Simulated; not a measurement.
# A vibronic line shape

A model of a colour centre with displaced harmonic modes; the modes are chosen for illustration and stand for no material. The left panel shows two vibrations and how strongly an electronic transition excites each, the right one the spectrum that follows, at 77 K, 150 K and 600 K. The transition without any vibration lies at 3.851 eV (dashed).

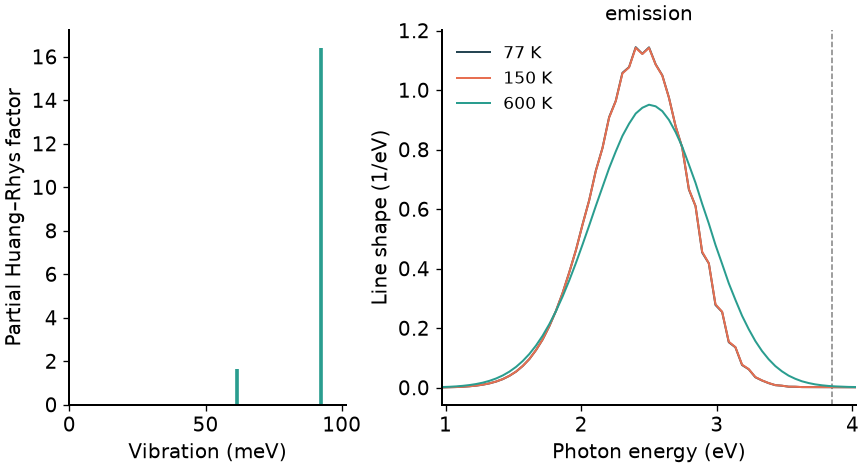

The Huang–Rhys factors add up to 18.03, the mean number of quanta that the transition leaves behind at low temperature. The mode at 92.3 meV carries the largest part of the relaxation energy, which is 1.61 eV in all. At absolute zero the zero-phonon line has a share exp(−18.03) = 1.5 × 10⁻⁸ of the line shape, before the factor of the photon energy that emission and absorption add, so the spectrum is all sideband. From 77 K to 600 K the emission's width at half height goes from 784 to 980 meV.

Values given without a source come from calculations.

Run time: 0.92 s on 1 thread of Arm Neoverse N1, shared host (sum-sidebands (post-processing)).
